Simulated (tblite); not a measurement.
Run report: C5H11NOSi, frequency calculation

C5H11NOSi, SMILES N#CCCCC[SiH2]O, computed with GFN2-xTB harmonic vibrations, gas phase (tblite 0.8.0).

It belongs to a series of runs on one base structure; here: H on C replaced by CN.

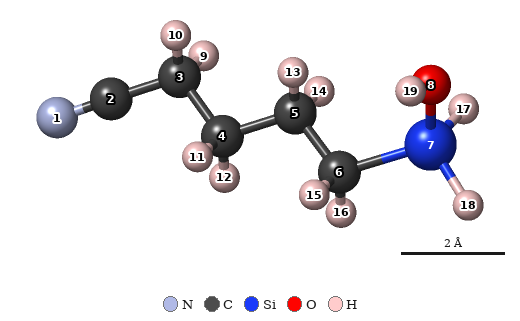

**Figure 1.** The structure as given in the input (ball-and-stick view, seen at a tilt; atoms are numbered from 1 in the order of the input).

Input
```
{"job": {"kind": "ir", "xc": "GFN2-xTB", "basis": "xTB"}, "charge": 0, "multiplicity": 1}
N     -4.715051     0.727046     0.368909
C     -3.613408     0.943211     0.152262
C     -2.221108     1.190832    -0.114959
C     -1.381531    -0.072342     0.117262
C      0.094702     0.181161    -0.182662
C      0.942968    -1.073773     0.006485
Si     2.793316    -0.783951    -0.353117
O      3.413871     0.371488     0.608805
H     -2.121275     1.523864    -1.152339
H     -1.880476     1.998417     0.539777
H     -1.497998    -0.398615     1.153970
H     -1.752689    -0.874759    -0.525132
H      0.464605     0.975249     0.471200
H      0.195836     0.532336    -1.212463
H      0.809144    -1.439007     1.028338
H      0.560198    -1.858813    -0.646821
H      3.000147    -0.188341    -1.665028
H      3.497918    -2.054033    -0.162133
H      3.401026     0.309279     1.560185
```

The first line tells a small driver script what to run in tblite; the rest is the geometry in Å.

Run on 1 CPU thread, shared host.

Launched with:
```bash
OMP_NUM_THREADS=1 python <driver script> task.json out
```

Output
```
mode    cm-1     km/mol
  1      36.1      7.82
  2      50.5      0.26
  3      85.7      8.31
  4     104.0      0.90
  5     113.5      1.89
  6     151.1      1.30
  7     221.3     21.15
  8     261.6    112.63
  9     324.1     13.94
 10     354.9      8.80
 11     387.4      3.81
 12     511.2     61.38
 13     540.7     25.01
 14     607.9     11.71
 15     693.8     24.79
 16     736.6     55.97
 17     761.6     59.16
 18     768.7    224.51
 19     778.4     25.17
 20     800.9    384.61
 21     862.2     14.61
 22     904.8    241.14
 23     990.3      2.38
 24    1009.1     11.34
 25    1052.7      3.74
 26    1070.0      9.96
 27    1082.2      7.11
 28    1095.7      2.93
 29    1212.2     26.96
 30    1219.0      1.70
 31    1267.4      0.49
 32    1270.8      0.40
 33    1292.7      1.07
 34    1334.1     17.44
 35    1367.4      0.51
 36    1431.1      5.42
 37    1492.8      0.15
 38    1497.4      2.07
 39    1498.7      0.42
 40    2240.7    380.24
 41    2328.6    241.42
 42    2413.0    233.40
 43    2949.0      3.13
 44    2950.1     18.54
 45    2958.4     28.51
 46    2962.6      5.05
 47    2972.8     46.80
 48    2975.6     73.25
 49    2985.0     39.57
 50    2992.8     80.30
 51    3666.6     13.73
```

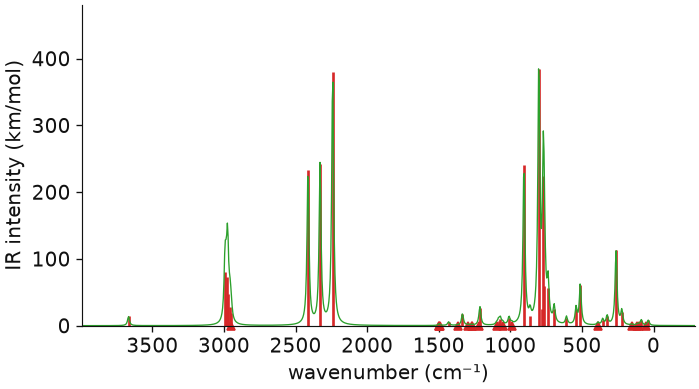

**Figure 2.** Harmonic infrared spectrum, unscaled: sticks (degenerate modes added up, dark ones marked on the axis) with a Lorentzian envelope of 16 cm⁻¹ full width, scaled to the tallest stick. 51 modes from 36 to 3667 cm⁻¹, none imaginary. The strongest line is at 801 cm⁻¹ (385 km/mol).

Key numbers

| quantity | value |
| --- | --- |
| outcome | converged |
| total energy | −681.4778 eV |
| zero-point energy | 93.8310 kcal/mol |
| wall time | 0.59 s |
| peak memory | 0.18 GiB |

Hardware used: one thread of Arm Neoverse V2. The machine was shared with other jobs.
